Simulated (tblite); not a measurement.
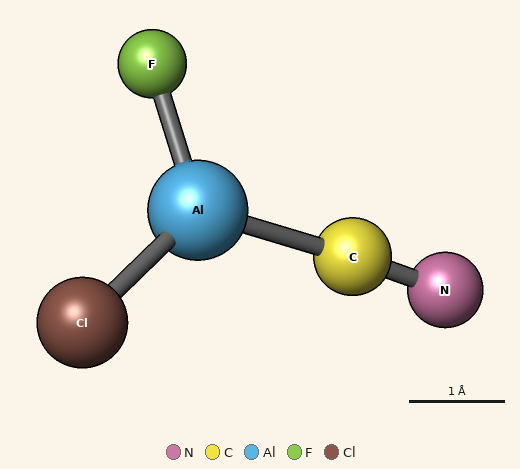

**Figure 1.** The structure (ball-and-stick view, seen at a tilt). Sticks mark near contacts. Bond lengths as drawn: Al–C 1.91 Å, Al–Cl 2.05 Å, Al–F 1.63 Å and C–N 1.15 Å.

# Property calculation of CAlClFN

The run: property calculation of CAlClFN, SMILES N#[C][Al]([F])[Cl]. Method and program: GFN1-xTB, R-SCC (tblite 0.8.0).

The geometry was optimised with GFN1-xTB.

Input file (script.py)
```python
import json
import numpy as np
from tblite.interface import Calculator
from tblite.interface import symbols_to_numbers

symbols = list(map(str, np.loadtxt("geom.xyz", skiprows=2, usecols=0, dtype=str, ndmin=1)))
numbers = np.array(symbols_to_numbers(symbols))
positions = np.loadtxt("geom.xyz", skiprows=2, usecols=(1, 2, 3), ndmin=2) / 0.5291772

calculator = Calculator("GFN1-xTB", numbers, positions, charge=0, uhf=0)
calculator.add("bond-orders")
calculator.add("molecular-multipoles")
result = calculator.singlepoint()

thr = 0.1
print(f"E(total): {result.get('energy') * 2625.4996:.8f} kJ/mol")
eps = np.atleast_2d(result.get("orbital-energies")) * 27.211386
occ = np.atleast_2d(result.get("orbital-occupations"))
filled = occ.sum(axis=0) if eps.shape[0] == 1 else occ[0]
homo = np.nonzero(filled > 0.5)[0].max()
print(f"HOMO {eps[0, homo]:.4f} eV")
if homo + 1 < eps.shape[1]:
    print(f"LUMO {eps[0, homo + 1]:.4f} eV, gap {eps[0, homo + 1] - eps[0, homo]:.4f} eV")
mu = result.get("dipole") * 2.541746
print(f"Dipole moment: {np.linalg.norm(mu):.4f} D, components " + " ".join(f"{c:.4f}" for c in mu))
q = result.get("charges")
print("atom     charge    atomic energy/Eh")
for i, (s, e) in enumerate(zip(symbols, result.get("energies"))):
    print(f"{s:<2}{i + 1:<3} {q[i]:9.4f} {e:14.6f}")
bo = result.get("bond-orders")
bo = bo[..., 0] if bo.ndim == 3 else bo
print("Bond orders above {}:".format(thr))
for i in range(len(symbols)):
    for k in range(i):
        if bo[i, k] > thr:
            print(f"  {symbols[k]}{k + 1}-{symbols[i]}{i + 1}  {bo[i, k]:.3f}")
print("traceless quadrupole (xx xy yy xz yz zz, e bohr^2):", np.round(result.get("quadrupole"), 4))
out = {k: np.asarray(result.get(k)).tolist() for k in ("energy", "gradient", "charges", "dipole", "orbital-energies", "orbital-occupations", "bond-orders", "energies", "quadrupole")}
out.update(symbols=symbols, positions=(positions * 0.529177210903).tolist())
json.dump(out, open("results.json", "w"))
```

File geom.xyz
```
5

N      1.256435    -1.397623     1.598289
C      0.643447    -0.791289     0.833160
Al    -0.316282     0.292603    -0.409948
F     -1.539559    -0.441319    -1.205998
Cl     0.005760     2.264028    -0.856904
```

Hardware: 1 thread of Arm Neoverse V2, 24 GiB of memory available, shared host.

Command:
```bash
python script.py
```

Output
```
------------------------------------------------------------
  cycle        total energy    energy error   density error
------------------------------------------------------------
      1     -15.91210503589  -1.6036628E+01   6.2271046E-01
      2     -16.04808710644  -1.3598207E-01   4.0981848E-01
      3     -16.08091840252  -3.2831296E-02   2.0702473E-01
      4     -16.08631916414  -5.4007616E-03   4.9031075E-02
      5     -16.08710740475  -7.8824061E-04   1.6180146E-02
      6     -16.08749194649  -3.8454175E-04   1.9154918E-03
      7     -16.08749736001  -5.4135121E-06   4.1557126E-04
      8     -16.08749745544  -9.5434995E-08   3.1823847E-04
      9     -16.08749759310  -1.3765645E-07   5.2417664E-06
------------------------------------------------------------

 total:                                   0.003 sec
E(total): -42237.71849568 kJ/mol
HOMO -13.2096 eV
LUMO -7.9529 eV, gap 5.2567 eV
Dipole moment: 1.1595 D, components 0.0380 1.0913 -0.3899
atom     charge    atomic energy/Eh
N 1     -0.2244      -3.203927
C 2      0.1326      -2.038453
Al3      0.5118      -1.383084
F 4     -0.3361      -5.205999
Cl5     -0.0838      -4.256034
Bond orders above 0.1:
  N1-C2  2.856
  N1-Al3  0.184
  C2-Al3  0.894
  Al3-F4  1.078
  Al3-Cl5  1.370
traceless quadrupole (xx xy yy xz yz zz, e bohr^2): [  1.3559   1.2011  -2.6773 -13.982    8.2125   1.3214]
```

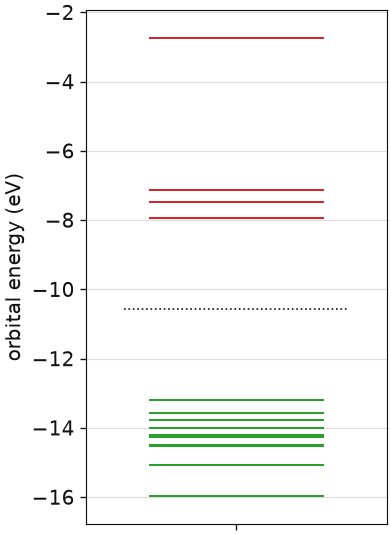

**Figure 2.** Orbital energies near the frontier; the dotted line parts filled from empty levels, and levels within 0.02 eV of each other stand side by side. Highest filled −13.21 eV, lowest empty −7.95 eV, 5.26 eV apart.

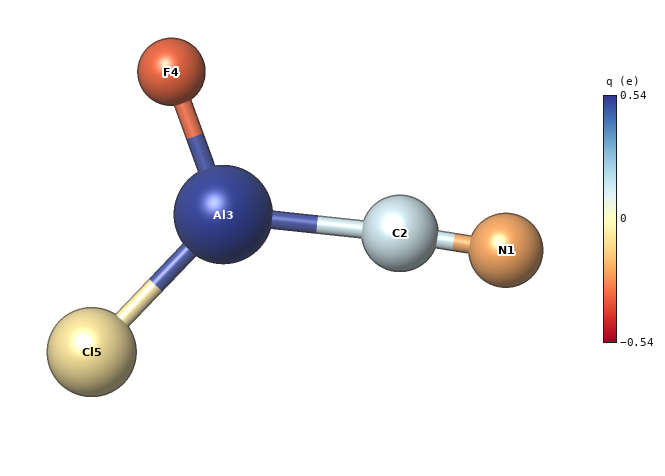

**Figure 3.** Mulliken charges, as the colour of each atom (ball-and-stick view, seen at a tilt; atoms are numbered from 1 in the order of the input). By element: N −0.22, C +0.13, Al +0.51, F −0.34 and Cl −0.08 e.

Key numbers

- outcome: converged
- total energy: −16.087498 hartree
- basis functions: 30
- largest force: 0.005 eV/Å
- HOMO: −13.21 eV
- LUMO: −7.95 eV
- dipole moment: 1.16 D
- peak memory: 0.069 GiB

Time and hardware: the tblite run behind this (5 atoms in its input) needed 0.12 s of wall time on one thread of Arm Neoverse V2. The machine was shared with other jobs, which can slow a run.
